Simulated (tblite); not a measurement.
# C3H3NO (SMILES O=C1CC=N1): GFN2-xTB

What is the electronic atomisation energy of C3H3NO at GFN2-xTB? 

The calculation is run with tblite 0.8.0.

13 further runs of the same task are left out: 13 set aside as unsound or not needed.

## 1. The molecule

The species is C3H3NO (8 atoms), meant as a singlet with charge 0. As SMILES, `O=C1CC=N1`. Geometry: optimised at GFN2-xTB.

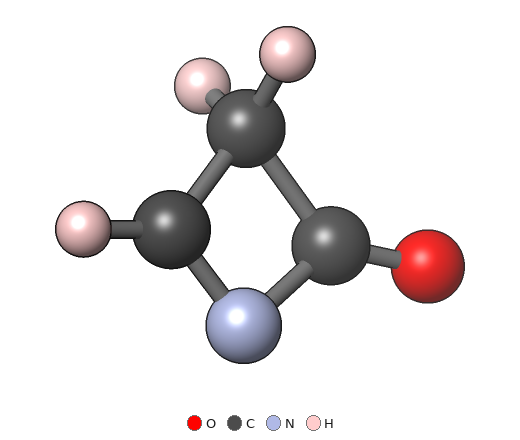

Viewed from a chosen angle; oxygen red, carbon dark grey, nitrogen light blue, hydrogen pink.

## 2. The harmonic vibrations at GFN2-xTB

File molecule.xyz:

```xyz
8

O     -1.312611     1.755190    -0.447964
C     -0.748809     0.726471    -0.296754
C      0.574353     0.258908     0.351884
C      0.030617    -1.048338    -0.142543
N     -1.064906    -0.633016    -0.675050
H      1.487569     0.619717    -0.118941
H      0.644718     0.383850     1.431362
H      0.389069    -2.062783    -0.101995
```

File xtb_job.py:

```python
import json
import numpy as np
from tblite.interface import Calculator
from tblite.interface import symbols_to_numbers
from ase.data import atomic_masses

symbols = list(map(str, np.loadtxt("molecule.xyz", skiprows=2, usecols=0, dtype=str, ndmin=1)))
numbers = np.array(symbols_to_numbers(symbols))
positions = np.loadtxt("molecule.xyz", skiprows=2, usecols=(1, 2, 3), ndmin=2) / 0.52917721

xtb = Calculator("GFN2-xTB", numbers, positions, charge=0, uhf=0)
xtb.set("verbosity", 0)
xtb.set("accuracy", 0.01)
wfn = xtb.singlepoint()
h = 0.005  # bohr
n = positions.size
H, D = np.zeros((n, n)), np.zeros((n, 3))
for a in range(n):
    g, d = [], []
    for sign in (1, -1):
        x = positions.ravel().copy()
        x[a] += sign * h
        xtb.update(x.reshape(-1, 3))
        y = xtb.singlepoint()
        g.append(y.get('gradient').ravel())
        d.append(y.get('dipole'))
    H[a], D[a] = (g[0] - g[1]) / (2 * h), (d[0] - d[1]) / (2 * h)
mass = np.repeat(atomic_masses[numbers], 3)
H = (H + H.T) / 2 / np.sqrt(np.outer(mass, mass))
# project out translations and rotations
com = positions - atomic_masses[numbers] @ positions / atomic_masses[numbers].sum()
T = [np.tile(v, len(numbers)) for v in np.eye(3)] + [np.cross(com, v).ravel() for v in np.eye(3)]
U, sv, _ = np.linalg.svd((np.array(T) * np.sqrt(mass)).T)
Q = U[:, (sv > 1e-3 * sv.max()).sum():]
w, V = np.linalg.eigh(Q.T @ H @ Q)
freq = np.sign(w) * np.sqrt(np.abs(w)) * 5140.487
inten = (((Q @ V).T / np.sqrt(mass)) @ D) ** 2
inten = inten.sum(axis=1) * 974.88
print(f"E = {wfn.get('energy'):.8f} Eh, max gradient {np.abs(wfn.get('gradient')).max():.2e} Eh/bohr")
print("mode   frequency/cm^-1   IR/(km/mol)")
for i, (v, s) in enumerate(zip(freq, inten), 1):
    print(f"{i:4d} {v:14.2f} {s:14.3f}")
zpe = freq[freq > 0].sum() / 2 / 219474.63
print(f"imaginary modes: {(freq < -10).sum()}, zero-point energy {zpe:.6f} Eh = {zpe * 27.211386:.4f} eV")
out = {k: np.asarray(wfn.get(k)).tolist() for k in ("energy", "gradient", "charges", "dipole", "orbital-energies", "orbital-occupations")}
out.update(symbols=symbols, positions=(positions * 0.529177210903).tolist(), frequencies=freq.tolist(), intensities=inten.tolist(), zpe=zpe)
json.dump(out, open("results.json", "w"))
```

The run is started by

```sh
python xtb_job.py
```

The log of the run:

```text
E = -14.86036601 Eh, max gradient 2.66e-05 Eh/bohr
mode   frequency/cm^-1   IR/(km/mol)
   1         140.92          0.158
   2         483.78          8.633
   3         518.57          4.501
   4         749.34          1.286
   5         814.60         15.129
   6         889.91         15.577
   7         941.48         24.164
   8         982.89         99.155
   9        1025.92          1.610
  10        1037.59         27.979
  11        1156.48          6.629
  12        1218.55         52.993
  13        1403.66         22.900
  14        1613.73        100.615
  15        1908.79        435.422
  16        2998.16          4.682
  17        3005.79          7.634
  18        3114.37         14.617
imaginary modes: 0, zero-point energy 0.054686 Eh = 1.4881 eV
```

Run time: 0.53 s. Hardware: 1 thread of Intel Xeon at 2.70GHz, shared host.

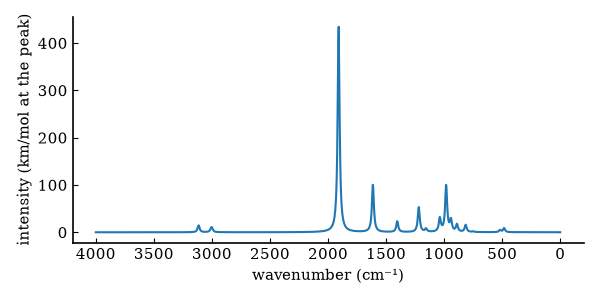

Harmonic infrared spectrum, unscaled, lines broadened by 10 cm⁻¹.

## 3. The C atom: the energy at GFN2-xTB

File calc.py:

```python
import json
import numpy as np
from tblite.interface import Calculator

symbols = ["C"]
numbers = np.array([6])
positions = np.array([  # bohr
    [0.000000, 0.000000, 0.000000],
])

calc = Calculator("GFN2-xTB", numbers, positions, charge=0, uhf=2)
calc.set("accuracy", 0.1)
calc.add("spin-polarization", 1.0)
sp = calc.singlepoint()

print(f"Total energy: {sp.get('energy') * 27.211386:.8f} eV")
eps = np.atleast_2d(sp.get("orbital-energies")) * 27.211386
occ = np.atleast_2d(sp.get("orbital-occupations"))
filled = occ.sum(axis=0) if eps.shape[0] == 1 else occ[0]
homo = np.nonzero(filled > 0.5)[0].max()
print("  MO   occupation   energy/eV")
for i in range(max(0, homo - 4), min(eps.shape[1], homo + 5)):
    print(f"{i + 1:4d} {filled[i]:10.4f} {eps[0, i]:12.4f}")
mu = sp.get("dipole") * 2.541746
print(f"dipole: {np.linalg.norm(mu):.4f} D, components " + " ".join(f"{c:.4f}" for c in mu))
q = sp.get("charges")
print("Charges:", " ".join(f"{s}{i + 1}={c:+.4f}" for i, (s, c) in enumerate(zip(symbols, q))))
out = {k: np.asarray(sp.get(k)).tolist() for k in ("energy", "gradient", "charges", "dipole", "orbital-energies", "orbital-occupations")}
out.update(symbols=symbols, positions=(positions * 0.529177210903).tolist())
json.dump(out, open("results.json", "w"))
```

Run the same way, it converges to -1.83865 Eh (log not shown).

## 4. The H atom: a single-point energy at GFN2-xTB

File calc.py:

```python
# GFN2-xTB single point
import json
import numpy as np
from tblite.interface import Calculator

symbols = ["H"]
numbers = np.array([1])
positions = np.array([
    [0.000000, 0.000000, 0.000000],
]) / 0.52917721

tb = Calculator("GFN2-xTB", numbers, positions, charge=0, uhf=1)
tb.set("verbosity", 0)
tb.set("accuracy", 0.1)
tb.add("spin-polarization", 1.0)
result = tb.singlepoint()

print(f"Energy: {result.get('energy') * 2625.4996:.8f} kJ/mol")
eps = np.atleast_2d(result.get("orbital-energies")) * 27.211386
occ = np.atleast_2d(result.get("orbital-occupations"))
filled = occ.sum(axis=0) if eps.shape[0] == 1 else occ[0]
homo = np.nonzero(filled > 0.5)[0].max()
print(f"HOMO {eps[0, homo]:.4f} eV")
if homo + 1 < eps.shape[1]:
    print(f"LUMO {eps[0, homo + 1]:.4f} eV, gap {eps[0, homo + 1] - eps[0, homo]:.4f} eV")
mu = result.get("dipole") * 2.541746
print(f"|mu|: {np.linalg.norm(mu):.4f} D, components " + " ".join(f"{c:.4f}" for c in mu))
q = result.get("charges")
print("Charges:", " ".join(f"{s}{i + 1}={c:+.4f}" for i, (s, c) in enumerate(zip(symbols, q))))
out = {k: np.asarray(result.get(k)).tolist() for k in ("energy", "gradient", "charges", "dipole", "orbital-energies", "orbital-occupations")}
out.update(symbols=symbols, positions=(positions * 0.529177210903).tolist())
json.dump(out, open("results.json", "w"))
```

Run the same way, it converges to -0.42930 Eh (log not shown).

## 5. The N atom: a single-point energy at GFN2-xTB

File run.py:

```python
import json
import numpy as np
from tblite.interface import Calculator

symbols = ["N"]
numbers = np.array([7])
positions = np.array([  # bohr
    [0.000000, 0.000000, 0.000000],
])

xtb = Calculator("GFN2-xTB", numbers, positions, charge=0, uhf=3)
xtb.set("accuracy", 0.1)
xtb.add("spin-polarization", 1.0)
wfn = xtb.singlepoint()

print(f"total energy: {wfn.get('energy') * 627.5095:.8f} kcal/mol")
eps = np.atleast_2d(wfn.get("orbital-energies")) * 27.211386
occ = np.atleast_2d(wfn.get("orbital-occupations"))
filled = occ.sum(axis=0) if eps.shape[0] == 1 else occ[0]
homo = np.nonzero(filled > 0.5)[0].max()
print("  MO   occupation   energy/eV")
for i in range(max(0, homo - 4), min(eps.shape[1], homo + 5)):
    print(f"{i + 1:4d} {filled[i]:10.4f} {eps[0, i]:12.4f}")
mu = wfn.get("dipole") * 2.541746
print(f"Dipole moment: {np.linalg.norm(mu):.4f} D, components " + " ".join(f"{c:.4f}" for c in mu))
q = wfn.get("charges")
print("Charges:", " ".join(f"{s}{i + 1}={c:+.4f}" for i, (s, c) in enumerate(zip(symbols, q))))
out = {k: np.asarray(wfn.get(k)).tolist() for k in ("energy", "gradient", "charges", "dipole", "orbital-energies", "orbital-occupations")}
out.update(symbols=symbols, positions=(positions * 0.529177210903).tolist())
json.dump(out, open("results.json", "w"))
```

Run the same way, it converges to -2.72035 Eh (log not shown).

## 6. The O atom: a single-point energy at GFN2-xTB

File molecule.xyz:

```xyz
1

O      0.000000     0.000000     0.000000
```

File job.py:

```python
"""GFN2-xTB single point with ASE"""
import json
import numpy as np
from ase.io import read
from tblite.ase import TBLite
from ase.units import Debye

molecule = read("molecule.xyz")
start = molecule.get_positions()

molecule.calc = TBLite(
    method="GFN2-xTB",
    multiplicity=3,
    accuracy=0.1,
    spin_polarization=1.0,
)
print(f"E: {molecule.get_potential_energy():.6f} eV")
print(f"Dipole: {np.linalg.norm(molecule.get_dipole_moment()) / Debye:.4f} D")
for a, q in zip(molecule, molecule.get_charges()):
    print(f"{a.symbol}{a.index + 1} {q:+.4f}")
json.dump(dict(energy=molecule.get_potential_energy(), forces=molecule.get_forces().tolist(), dipole=molecule.get_dipole_moment().tolist(), charges=molecule.get_charges().tolist(),
               symbols=molecule.get_chemical_symbols(), start=start.tolist(), final=molecule.positions.tolist()), open("results.json", "w"))
```

Run the same way, it converges to -3.82331 Eh (log not shown).

## 7. Summary of results

Level: GFN2-xTB.

| quantity | value |
| --- | --- |
| molecule: total energy | -14.86037 Eh |
| molecule: dipole moment | 4.37 D |
| molecule: HOMO energy | -10.94 eV |
| molecule: LUMO energy | -8.68 eV |
| molecule: HOMO–LUMO gap | 2.26 eV |
| molecule: largest force on an atom | 0.002 eV/Å |
| molecule: lowest harmonic wavenumber | 141 cm⁻¹ |
| molecule: highest harmonic wavenumber | 3114 cm⁻¹ |
| molecule: zero-point energy | 143.6 kJ/mol |
| C atom: total energy | -1.83865 Eh |
| C atom: dipole moment | 0.00 D |
| C atom: HOMO energy (as the program lists it) | -14.11 eV |
| C atom: largest force on an atom | 0.000 eV/Å |
| H atom: total energy | -0.42930 Eh |
| H atom: dipole moment | 0.00 D |
| H atom: HOMO energy (as the program lists it) | -12.66 eV |
| H atom: largest force on an atom | 0.000 eV/Å |
| N atom: total energy | -2.72035 Eh |
| N atom: dipole moment | 0.00 D |
| N atom: HOMO energy (as the program lists it) | -14.75 eV |
| N atom: largest force on an atom | 0.000 eV/Å |
| O atom: total energy | -3.82331 Eh |
| O atom: dipole moment | 0.00 D |
| O atom: largest force on an atom | 0.000 eV/Å |
| electronic atomisation energy | 41.168 eV |

Taking the molecule apart into free atoms costs 41.17 eV (949 kcal/mol), before zero-point energy and without spin-orbit coupling. Tight-binding and semi-empirical models aren't fitted to free atoms, so this value can be far from the true one. All 18 modes (molecule) are real, so the shape is a minimum at this level. Mulliken charges (molecule) run from -0.29 on O1 to +0.32 on C2.
